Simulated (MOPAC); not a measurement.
## Geometry relaxation of GeClF (charge +1)

- system: GeClF, charge +1, multiplicity 2
- method: PM6-D3, unrestricted, dispersion D3 (MOPAC 23.2.5)

The geometry was optimised with PM6-D3.

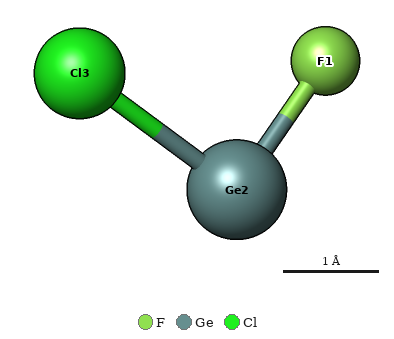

Figure 1. The starting structure (ball-and-stick view, seen at an oblique angle; atoms are numbered from 1 in the order of the input). Sticks mark near contacts. Bond lengths as drawn: Cl–Ge 2.19 Å and F–Ge 1.75 Å.

## Input (mol.mop)
```
PM6-D3 DOUBLET CYCLES=300 GNORM=0.05 DISP CHARGE=1 UHF AUX(PRECISION=6) T=10M THREADS=1
ClFGe charge 1

F 0.136818 1 1.378702 1 0.207308 1
Ge -0.780029 1 0.039215 1 -0.435746 1
Cl 0.663920 1 -1.481520 1 0.183533 1
```

Machine: 1 thread of Arm Neoverse N1, 16 GiB of memory available, shared host.

Command:
```bash
mopac mol.mop
```

## The program's output
```
MOPAC v23.2.5
PM6-D3 CALCULATION RESULTS

 *  PM6-D3     - CORRECT DISPERSION USING D3 METHOD
 *  DOUBLET    - SPIN STATE DEFINED AS A DOUBLET
 *  UHF        - UNRESTRICTED HARTREE-FOCK CALCULATION
 *
 *
 *
 *                 CHARGE ON SYSTEM = +1
 *
 *
 *
 *  THREADS=1  - MULTI-THREADING NOT USED
 *  CYCLES=    - DO A MAXIMUM OF 300 STEPS
 *  GNORM      - EXIT WHEN GRADIENT NORM DROPS BELOW 0.050
 *  AUX        - OUTPUT AUXILIARY INFORMATION
 *  DISP       - PRINT DISPERSION AND HYDROGEN BOND ENERGIES
PM6-D3 DOUBLET CYCLES=300 GNORM=0.05 DISP CHARGE=1 UHF AUX(PRECISION=6) T=10M THREADS=1
 ClFGe charge 1

   ATOM   CHEMICAL          X               Y               Z
  NUMBER   SYMBOL      (ANGSTROMS)     (ANGSTROMS)     (ANGSTROMS)

     1       F          0.13681800  *   1.37870200  *   0.20730800  *
     2      Ge         -0.78002900  *   0.03921500  *  -0.43574600  *
     3      Cl          0.66392000  *  -1.48152000  *   0.18353300  *

          CARTESIAN COORDINATES

    NO.       ATOM           X           Y           Z

     1         F          0.1368      1.3787      0.2073
     2        Ge         -0.7800      0.0392     -0.4357
     3        Cl          0.6639     -1.4815      0.1835

           Empirical Formula: F Ge Cl  =     3 atoms

      MOLECULAR POINT GROUP   :   Cs

 DOUBLET STATE CALCULATION

          UHF CALCULATION, NO. OF ALPHA ELECTRONS =    9
                           NO. OF BETA  ELECTRONS =    8

          Geometry optimization using EF

          DIAGONAL MATRIX USED AS START HESSIAN
```

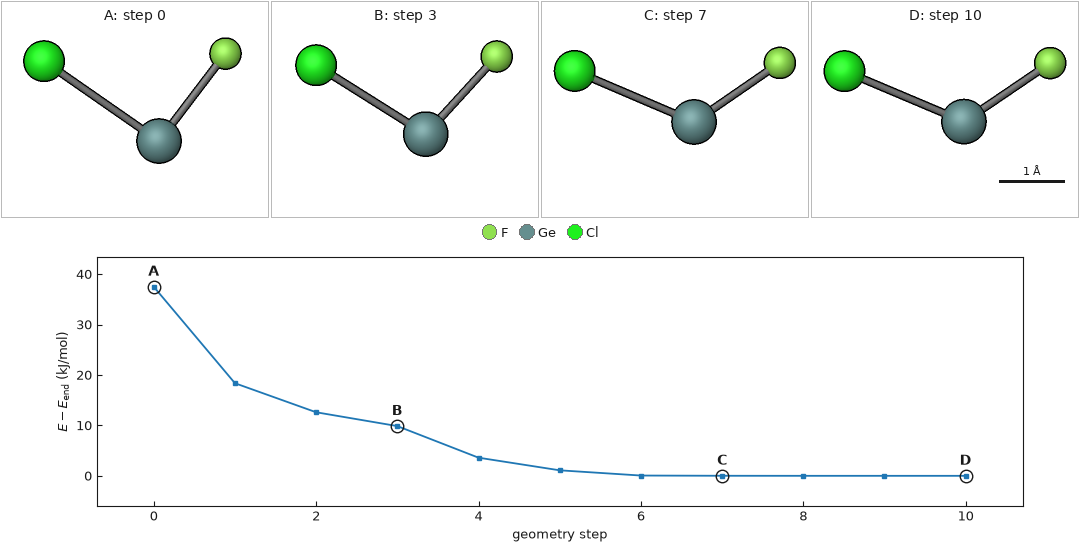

Figure 2. Frames of the relaxation (ball-and-stick view, seen at a tilt) above the curves, on which the letters mark them (steps are counted from 0).

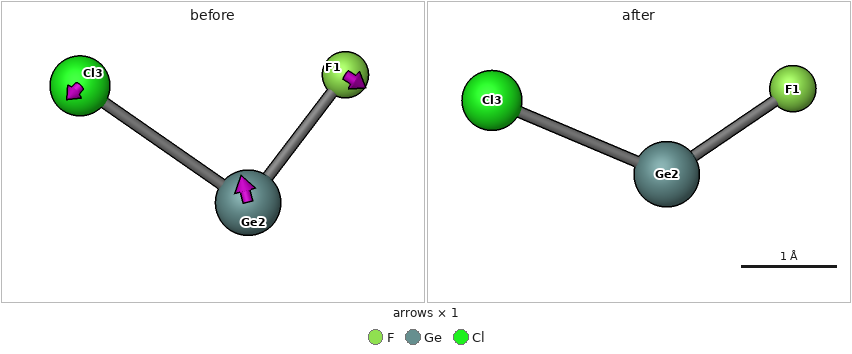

Figure 3. Before (left) and after (right) the relaxation, at one scale (ball-and-stick view, seen at a tilt). The pink arrows give the displacements, at true length. The energy falls by 37.5 kJ/mol in 10 geometry steps. Largest force component: 2.5 eV/Å at the start, 0.00031 eV/Å at the end. The atom that moves furthest after the best rigid fit is Ge2 (0.31 Å). Largest moves by element: Ge 0.31 Å, F 0.27 Å, Cl 0.22 Å. Distances before and after: Ge2–Cl3 2.187 → 2.044 Å, F1–Ge2 1.746 → 1.672 Å. Among the angles that change: F1–Ge2–Cl3 94.7° → 124.8°. (Atoms are counted from 1 in the order of the input.)

```
 CYCLE:     1 TIME:   0.016 TIME LEFT: 10.00M  GRAD.:    85.534 HEAT:  139.0981
 CYCLE:     2 TIME:   0.008 TIME LEFT: 10.00M  GRAD.:    45.737 HEAT:  134.5266
 CYCLE:     3 TIME:   0.000 TIME LEFT: 10.00M  GRAD.:    25.007 HEAT:  133.1501
 CYCLE:     4 TIME:   0.008 TIME LEFT: 10.00M  GRAD.:    18.260 HEAT:  132.4946
 CYCLE:     5 TIME:   0.000 TIME LEFT: 10.00M  GRAD.:    11.368 HEAT:  130.9973
 CYCLE:     6 TIME:   0.008 TIME LEFT: 10.00M  GRAD.:     9.241 HEAT:  130.3987
 CYCLE:     7 TIME:   0.000 TIME LEFT: 10.00M  GRAD.:     4.552 HEAT:  130.1509
 CYCLE:     8 TIME:   0.008 TIME LEFT: 10.00M  GRAD.:     1.663 HEAT:  130.1400
 CYCLE:     9 TIME:   0.000 TIME LEFT: 10.00M  GRAD.:     0.357 HEAT:  130.1375
 CYCLE:    10 TIME:   0.000 TIME LEFT: 10.00M  GRAD.:     0.322 HEAT:  130.1374
 CYCLE:    11 TIME:   0.008 TIME LEFT: 10.00M  GRAD.:     0.012 HEAT:  130.1372

     GRADIENT =  0.01228 IS LESS THAN CUTOFF =  0.05000

 -------------------------------------------------------------------------------
 PM6-D3 DOUBLET CYCLES=300 GNORM=0.05 DISP CHARGE=1 UHF AUX(PRECISION=6) T=10M THREADS=1
 ClFGe charge 1

     GEOMETRY OPTIMISED USING EIGENVECTOR FOLLOWING (EF).
     SCF FIELD WAS ACHIEVED

                              PM6-D3 CALCULATION

          FINAL HEAT OF FORMATION =        130.13725 KCAL/MOL =     544.49424 KJ/MOL

          TOTAL ENERGY            =     -18403.39443 KCAL/MOL = ELECTRONIC ENERGY + CORE-CORE REPULSION
          ENERGY OF ATOMS         =      18533.69126 KCAL/MOL
                              SUM =        130.29683 KCAL/MOL
          DISPERSION ENERGY       =         -0.15958 KCAL/MOL
                              SUM =        130.13725 KCAL/MOL = FINAL HEAT OF FORMATION

          TOTAL ENERGY            =       -798.04671 EV
          ELECTRONIC ENERGY       =      -1339.80491 EV
          CORE-CORE REPULSION     =        541.75820 EV
          COSMO AREA              =        100.26 SQUARE ANGSTROMS
          COSMO VOLUME            =         87.59 CUBIC ANGSTROMS

          GRADIENT NORM           =          0.01228          =       0.00709 PER ATOM
          IONIZATION POTENTIAL    =         15.244050 EV
          ALPHA SOMO LUMO (EV)    =        -15.244 -6.877
          BETA  SOMO LUMO (EV)    =        -17.388 -8.891
          NO. OF ALPHA ELECTRONS  =          9
          NO. OF BETA  ELECTRONS  =          8
          MOLECULAR WEIGHT        =        127.0414         POINT GROUP:  Cs

          MOLECULAR DIMENSIONS (Angstroms)

            Atom       Atom       Distance
           Cl     3    F     1     3.29700
           Ge     2    F     1     0.85175
           Ge     2    F     1     0.00000

          SCF CALCULATIONS        =         12

          WALL-CLOCK TIME         =      0.070 SECONDS
          COMPUTATION TIME        =      0.053 SECONDS

   ATOM   CHEMICAL          X               Y               Z
  NUMBER   SYMBOL      (ANGSTROMS)     (ANGSTROMS)     (ANGSTROMS)

     1       F         -0.12033636  *   1.59546745  *   0.09116025  *
     2      Ge         -0.56192585  *   0.03536960  *  -0.31772673  *
     3      Cl          0.54008039  *  -1.63469755  *   0.09968247  *

                             CARTESIAN COORDINATES

   1    F       -0.120336356     1.595467448     0.091160248
   2   Ge       -0.561925851     0.035369604    -0.317726733
   3   Cl        0.540080385    -1.634697547     0.099682467

           Empirical Formula: F Ge Cl  =     3 atoms

      MOLECULAR POINT GROUP   :   Cs

          ALPHA EIGENVALUES
 -45.68894 -32.79065 -23.83047 -21.08279 -20.93182 -20.16086 -17.68493 -17.66467
 -15.24405  -6.87668  -6.09199  -4.91946  80.62777  80.94164  80.97990  82.17107
  82.17145

           BETA EIGENVALUES
 -45.27742 -31.42412 -23.30555 -21.23585 -21.20402 -19.56325 -17.48236 -17.38847
  -8.89146  -6.71654  -5.77330  -4.45856  81.07628  81.26631  81.34234  82.26341
  82.26501

              NET ATOMIC CHARGES AND DIPOLE CONTRIBUTIONS

  ATOM NO.   TYPE          CHARGE      No. of ELECS.   s-Pop       p-Pop       d-Pop
    1          F          -0.371769        7.3718     1.95944     5.41233
    2         Ge           1.477906        2.5221     1.47606     1.04603
    3         Cl          -0.106137        7.1061     1.99781     5.10416     0.00417
 DIPOLE           X         Y         Z       TOTAL
 POINT-CHG.    -3.145    -0.816    -1.796     3.712
 HYBRID         0.775     0.156     0.438     0.904
 SUM           -2.370    -0.660    -1.358     2.810

          ATOMIC ORBITAL ELECTRON POPULATIONS

     Atom    s        px        py        pz      x^2-y^2     xz        z^2       yz        xy
    1  F   1.95944   1.90249   1.60175   1.90808
    2 Ge   1.47606   0.34629   0.47107   0.22867
    3 Cl   1.99781   1.70086   1.54714   1.85616   0.00071   0.00025   0.00067   0.00054   0.00199

                    (SZ)    =    0.500000
                    (S**2)  =    0.755170

          ATOMIC ORBITAL SPIN POPULATIONS

    Atom   Total    s     px     py     pz   x^2-y^2  xz     z^2    yz     xy
         Atomic
    1  F  0.1652 -0.000  0.044  0.101  0.020
    2 Ge  0.5350  0.377  0.153 -0.042  0.047
    3 Cl  0.2998 -0.000  0.176  0.084  0.040  0.000  0.000  0.000  0.000  0.000

 *                    *
 * JOB ENDED NORMALLY *
 *                    *

 TOTAL JOB TIME:             0.08 SECONDS

 == MOPAC DONE ==
```

## Trajectory as extended XYZ (Å, eV, eV/Å), 11 frames, from step=0 to step=10
```
3
Properties=species:S:1:pos:R:3:forces:R:3 step=0 energy=6.03186
F     0.1368    1.3787    0.2073   -1.2236  -0.9950  -0.7724
Ge   -0.7800    0.0392   -0.4357    2.4828   0.1778   1.3675
Cl    0.6639   -1.4815    0.1835   -1.2592   0.8172  -0.5951
3
Properties=species:S:1:pos:R:3:forces:R:3 step=1 energy=5.83363
F     0.0899    1.3280    0.1764    0.1868   1.2810   0.2401
Ge   -0.7267    0.0400   -0.4067    0.3646  -1.2927   0.0579
Cl    0.6219   -1.4456    0.1646   -0.5513   0.0118  -0.2980
3
Properties=species:S:1:pos:R:3:forces:R:3 step=2 energy=5.77393
F     0.0845    1.3722    0.1782   -0.3492   0.2528  -0.1623
Ge   -0.7002    0.0077   -0.3958    0.1252   0.5251   0.1248
Cl    0.5880   -1.4317    0.1477    0.2241  -0.7779   0.0375
3
Properties=species:S:1:pos:R:3:forces:R:3 step=3 energy=5.74551
F     0.0710    1.3934    0.1732   -0.3404   0.1269  -0.1712
Ge   -0.6958    0.0135   -0.3928    0.3358   0.3210   0.2171
Cl    0.5916   -1.4555    0.1471    0.0046  -0.4479  -0.0459
3
Properties=species:S:1:pos:R:3:forces:R:3 step=4 energy=5.68058
F     0.0043    1.4752    0.1458   -0.1920  -0.0149  -0.1060
Ge   -0.6537    0.0242   -0.3688    0.3502   0.0351   0.1939
Cl    0.5803   -1.5306    0.1328   -0.1583  -0.0202  -0.0880
3
Properties=species:S:1:pos:R:3:forces:R:3 step=5 energy=5.65462
F    -0.0517    1.5382    0.1222   -0.1386  -0.1416  -0.0907
Ge   -0.6136    0.0283   -0.3466    0.2524   0.0974   0.1476
Cl    0.5638   -1.5826    0.1182   -0.1137   0.0442  -0.0568
3
Properties=species:S:1:pos:R:3:forces:R:3 step=6 energy=5.64388
F    -0.1196    1.6002    0.0921   -0.0366  -0.1324  -0.0343
Ge   -0.5636    0.0354   -0.3186    0.0766   0.0708   0.0492
Cl    0.5419   -1.6382    0.1003   -0.0400   0.0615  -0.0149
3
Properties=species:S:1:pos:R:3:forces:R:3 step=7 energy=5.64341
F    -0.1151    1.5903    0.0934    0.0024   0.0306   0.0045
Ge   -0.5662    0.0356   -0.3200    0.0186  -0.0533   0.0043
Cl    0.5424   -1.6313    0.1013   -0.0210   0.0227  -0.0088
3
Properties=species:S:1:pos:R:3:forces:R:3 step=8 energy=5.64330
F    -0.1185    1.5937    0.0920   -0.0006   0.0075   0.0004
Ge   -0.5634    0.0353   -0.3185    0.0050  -0.0110   0.0015
Cl    0.5408   -1.6333    0.1002   -0.0045   0.0035  -0.0019
3
Properties=species:S:1:pos:R:3:forces:R:3 step=9 energy=5.64329
F    -0.1218    1.5969    0.0905    0.0004  -0.0066  -0.0006
Ge   -0.5608    0.0354   -0.3171   -0.0042   0.0101  -0.0012
Cl    0.5395   -1.6357    0.0993    0.0038  -0.0035   0.0018
3
Properties=species:S:1:pos:R:3:forces:R:3 step=10 energy=5.64328
F    -0.1203    1.5955    0.0912    0.0001  -0.0001  -0.0001
Ge   -0.5619    0.0354   -0.3177    0.0002   0.0003   0.0001
Cl    0.5401   -1.6347    0.0997   -0.0003  -0.0001   0.0000
```

## Summary

| quantity | value |
| --- | --- |
| outcome | converged |
| total energy | −29.327676 hartree |
| dispersion energy | −0.000254 hartree |
| heat of formation | 130.14 kcal/mol |
| basis functions | 17 |
| largest force | 0.000 eV/Å |
| ⟨S²⟩ | 0.755 |
| peak memory | 0.072 GiB |

MOPAC's energies along a path are heats of formation.
